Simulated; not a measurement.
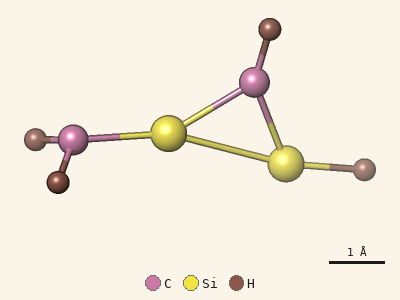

This is the input geometry for a relaxation of C2H4Si2. The picture is a ball-and-stick view, seen at a tilt.

All numbers below come from RKS PBE0-D4/def2-TZVP.

Input file:
```yaml
crystal:
  periodic: [false, false, false]
  atoms:
    - {symbol: C, position_ang: [-0.512860, 2.001670, -0.627530]}
    - {symbol: Si, position_ang: [-0.121520, 0.343770, -0.097300]}
    - {symbol: C, position_ang: [1.098570, -0.988110, 0.106100]}
    - {symbol: Si, position_ang: [-0.368580, -1.830830, 0.777950]}
    - {symbol: H, position_ang: [-1.189520, 2.084750, -1.476370]}
    - {symbol: H, position_ang: [-0.795400, 2.699790, 0.158180]}
    - {symbol: H, position_ang: [2.152410, -1.074850, -0.118390]}
    - {symbol: H, position_ang: [-0.263100, -3.236180, 1.277350]}
basis:
  gaussian: {orbitals: def2-TZVP}
hamiltonian: {xc: pbe0, dispersion: d4}
relax: {f_tol: 0.005, max_steps: 200}
```

Run as
```bash
dft run in.yaml --threads 2 --pin off --events-out ev --progress --plain --max-ram 4352MiB
```

### Predict the outcome.

Over 16 accepted moves (18 points after the start) the energy falls by 58.0 kJ/mol. Largest force component: 1.8 eV/Å at the start, 0.003 eV/Å at the end. The line search rejected the trial steps at points 13, 15 of the run, counted from 0. The largest move after the best rigid fit is that of H6, 1.23 Å. Largest moves by element: H 1.23 Å, C 0.29 Å, Si 0.27 Å. Near-neighbour distances that change, for instance: Si2–Si4 2.357 → 2.177 Å, C1–Si2 1.784 → 1.693 Å, C3–Si4 1.820 → 1.733 Å, C1–H5 1.089 → 1.082 Å. Bond angles that change, for instance: C3–Si4–H8 120.1° → 134.6°, H5–C1–H6 110.6° → 117.7°, Si2–C3–H7 133.6° → 139.5°.

The structure at the end:

```xyz
8

C    -0.7223    1.8165   -0.5544
Si   -0.1891    0.2793   -0.0855
C     1.1845   -0.8625    0.2694
Si   -0.2437   -1.8041    0.5441
H    -1.7763    2.0467   -0.6325
H    -0.0155    2.6041   -0.7862
H     2.2674   -0.8702    0.2789
H    -0.5051   -3.2097    0.9660
```

After the run, drawn alike:

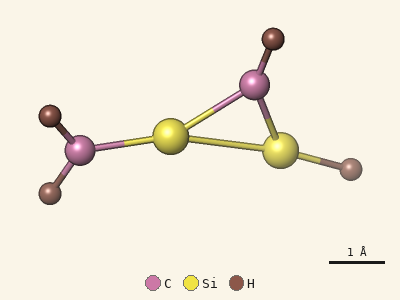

Cost: the PBE0-D4/def2-TZVP relaxation behind this (8 atoms in its input) took 67 s on 2 threads of Arm Neoverse V2. The host was shared, and the program was a development build.
